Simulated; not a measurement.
**H4NOSi: composite energy at a relaxed geometry, by script**

Aim: a composite energy at a relaxed geometry, for H4NOSi, run from a script. SMILES: [NH][SiH2]O.

All numbers are computed with the Python package of the program. The levels of theory stand in the script.

## 1. Starting point

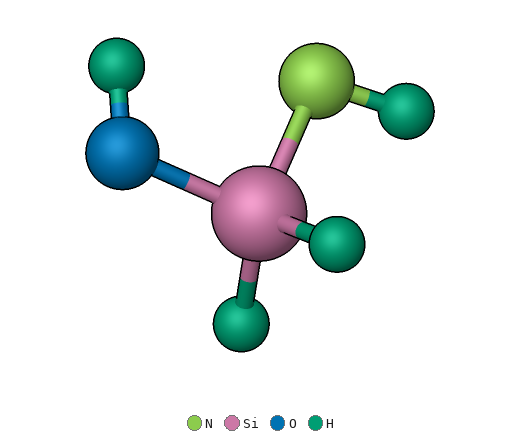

The starting structure, viewed from a chosen angle; nitrogen green, silicon pink, oxygen blue, hydrogen teal.

The script holds or builds the structure itself.

## 2. The script

Input file composite_h4nosi.py:

```python
"""A composite energy for H4NOSi: DFT geometry, MP2 basis limit, coupled-cluster correction."""

import dft as az
from ase import Atoms
import numpy as np

BASIS_SET = "def2-SVP"
FUNCTIONAL = "b3lyp"
DISPERSION = "d3bj"


def main() -> None:
    atoms = Atoms(["N", "Si", "O", "H", "H", "H", "H"], positions=[
        (-0.9936, -0.5071, 0.6868),
        (0.1459, 0.3297, -0.3225),
        (1.4255, -0.6103, 0.0206),
        (-1.8529, 0.0493, 0.5406),
        (-0.2088, 0.2152, -1.769),
        (0.361, 1.7402, 0.1291),
        (1.1842, -1.285, 0.6688),
    ])
    h4nosi = az.Crystal.molecule_from_ase(atoms)

    base = (
        h4nosi.calculation()
        .basis(gaussian=BASIS_SET)
        .functional(FUNCTIONAL, dispersion=DISPERSION)
        .spin("collinear", total=1)
    )
    symbols = [site.symbol for site in h4nosi.cartesian_sites]
    start = np.array([site.position_ang for site in h4nosi.cartesian_sites], dtype=float)
    data = base.relax(force_tolerance=0.01).run(threads=1).report
    end = np.array(data["positions_ang"])
    print("final positions (A) and the move of each atom")
    for symbol, xyz, old in zip(symbols, end, start):
        print(f"{symbol:2s} {xyz[0]:10.5f} {xyz[1]:10.5f} {xyz[2]:10.5f}   {np.linalg.norm(xyz - old):7.4f}")

    minimum = az.Crystal.molecule()
    for symbol, place in zip(symbols, end):
        minimum = minimum.atom(symbol, place.tolist())
    at_minimum = minimum.calculation().spin("collinear", total=1)
    # MP2 extrapolated to the basis limit, plus the small-basis difference CCSD(T) - MP2
    level = lambda method, basis: at_minimum.basis(gaussian=basis).correlation(method).run(threads=1).report
    small, large, cluster = level("mp2", "cc-pVDZ"), level("mp2", "cc-pVTZ"), level("ccsd_t", "cc-pVDZ")
    corr = lambda each: (each["free_energy_ev"] - each["reference_energy_ev"]) / 27.211386246
    mp2_limit = (27 * corr(large) - 8 * corr(small)) / 19
    pieces = {"HF / cc-pVTZ": large["reference_energy_ev"] / 27.211386246, "MP2 correlation, DZ-TZ limit": mp2_limit, "CCSD(T) - MP2 / cc-pVDZ": corr(cluster) - corr(small)}
    for name, value in pieces.items():
        print(f"{name:32s} {value:14.6f} Ha")
    print(f"{'sum':32s} {sum(pieces.values()):14.6f} Ha")
    print("T1 diagnostic", round(cluster["correlation"]["coupled_cluster"]["t1_diagnostic"], 4))


if __name__ == "__main__":
    main()
```

## 3. The calls as engine input

The engine receives this input (first run):

```yaml
crystal:
  periodic: [false, false, false]
  atoms:
    - { symbol: "N", position_ang: [-0.9936, -0.5071, 0.6868] }
    - { symbol: Si, position_ang: [0.1459, 0.3297, -0.3225] }
    - { symbol: O, position_ang: [1.4255, -0.6103, 0.0206] }
    - { symbol: H, position_ang: [-1.8529, 0.0493, 0.5406] }
    - { symbol: H, position_ang: [-0.2088, 0.2152, -1.769] }
    - { symbol: H, position_ang: [0.361, 1.7402, 0.1291] }
    - { symbol: H, position_ang: [1.1842, -1.285, 0.6688] }
basis:
  gaussian:
    orbitals: def2-SVP
hamiltonian:
  xc: b3lyp
  dispersion: d3bj
magnetization:
  spin_polarized: true
  initial_magnetization: 1.0
relax:
  f_tol: 0.01
```

## 4. The run

Command:

```
python composite_h4nosi.py
```

Output:

```text
final positions (A) and the move of each atom
N    -1.22327   -0.36214    0.68248    0.2716
Si    0.11717    0.21670   -0.29450    0.1199
O     1.41269   -0.80985   -0.14953    0.2625
H    -2.11623    0.11793    0.50049    0.2751
H    -0.18331    0.27585   -1.75070    0.0683
H     0.41575    1.59188    0.22293    0.1838
H     1.63851   -1.09836    0.74323    0.4968
HF / cc-pVTZ                        -420.662413 Ha
MP2 correlation, DZ-TZ limit          -0.586333 Ha
CCSD(T) - MP2 / cc-pVDZ               -0.046575 Ha
sum                                 -421.295321 Ha
T1 diagnostic 0.0136
```

It took 66 s on 1 thread of Arm Neoverse V1, shared host; peak memory 0.37 GiB.

## 5. How the relaxation of run 0 went

Relaxation path:

```csv
step,E - E(step 1) (eV),largest force component (eV/Å)
1,0.0000,1.8542
2,-0.2579,0.4470
3,-0.2844,0.3048
4,-0.2898,0.2025
5,-0.2924,0.0835
6,-0.2927,0.0306
7,-0.2928,0.0132
8,-0.2929,0.0203
9,-0.2932,0.0793
10,-0.2936,0.1644
11,-0.3017,0.1524
12,-0.2995,0.3975
13,-0.3052,0.0707
14,-0.3052,0.0984
15,-0.3057,0.0513
16,-0.3058,0.0076
```

Step 1 is the start. Steps 12, 14 were tried and not accepted.

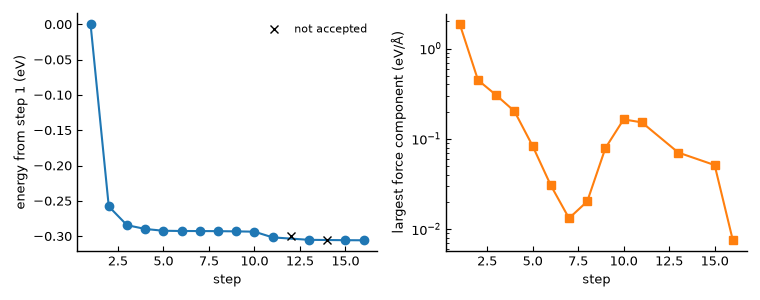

Energy and largest force along the relaxation.

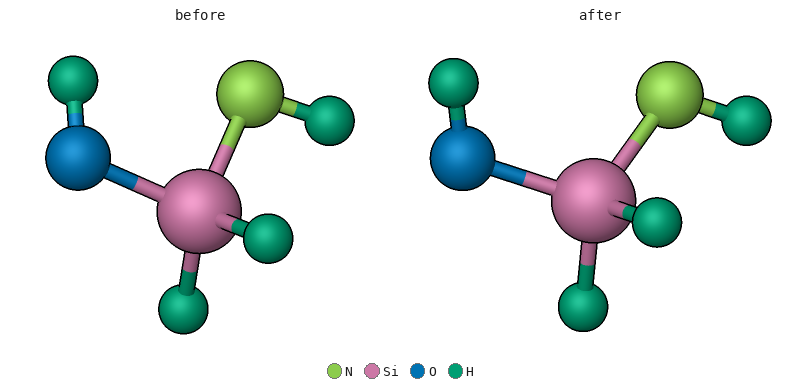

Before and after, at one scale.

Before: Bond lengths: N1–Si2 1.737 Å, Si2–O3 1.624 Å, N1–H4 1.034 Å, Si2–H5 1.494 Å, Si2–H6 1.497 Å, O3–H7 0.966 Å. Angles: N1–Si2–O3 96.6°, N1–Si2–H5 111.7°, N1–Si2–H6 111.9°, O3–Si2–H5 110.3°, O3–Si2–H6 111.6°, H5–Si2–H6 113.5°, Si2–N1–H4 101.8°, Si2–O3–H7 110.4°.

After: Bond lengths: N1–Si2 1.757 Å, Si2–O3 1.659 Å, N1–H4 1.030 Å, Si2–H5 1.488 Å, Si2–H6 1.499 Å, O3–H7 0.965 Å. Angles: N1–Si2–O3 110.1°, N1–Si2–H5 113.8°, N1–Si2–H6 105.2°, O3–Si2–H5 105.5°, O3–Si2–H6 112.4°, H5–Si2–H6 110.0°, Si2–N1–H4 114.2°, Si2–O3–H7 116.6°.

Run 0 is this relaxation; the runs after it count from 1.

## 6. What each run gave

From the records of these 3 runs:

```
run    basis  method  energy (eV)  <S²>  iterations in all  CPU time (s)
  1  cc-pVDZ     mp2  -11456.2271  0.76                 25           1.1
  2  cc-pVTZ     mp2  -11461.4270  0.76                 23           5.2
  3  cc-pVDZ  ccsd_t  -11457.4945  0.76                 80           9.5
```

## 7. Summary of results

```
        quantity           value
   T1 diagnostic          0.0136
composite energy  -421.295321 Ha
   runs compared               3
```

The dearest, run 3, took some 8.4 times as long as run 1. A T1 diagnostic under about 0.02 supports a single-reference treatment, as here. Run 0: The relaxation took 13 moves; the largest shift is 0.497 Å, of atom 7 (H). What to keep in mind:
- The sum leaves out core correlation, relativity, the Hartree-Fock basis error and zero-point energy; a DZ-TZ extrapolation is rough.
- The run takes the species as open-shell (spin multiplicity 2), which needn't be its ground state.
- b3lyp holds the VWN-RPA fit, as in Gaussian; the form of ORCA and Turbomole is b3lyp5.
- Inner cores stay frozen, so this is valence correlation.
- For Al to Cl the sets with a tight d function, cc-pV(X+d)Z, are usual.
- An extrapolation from small basis sets is rough.
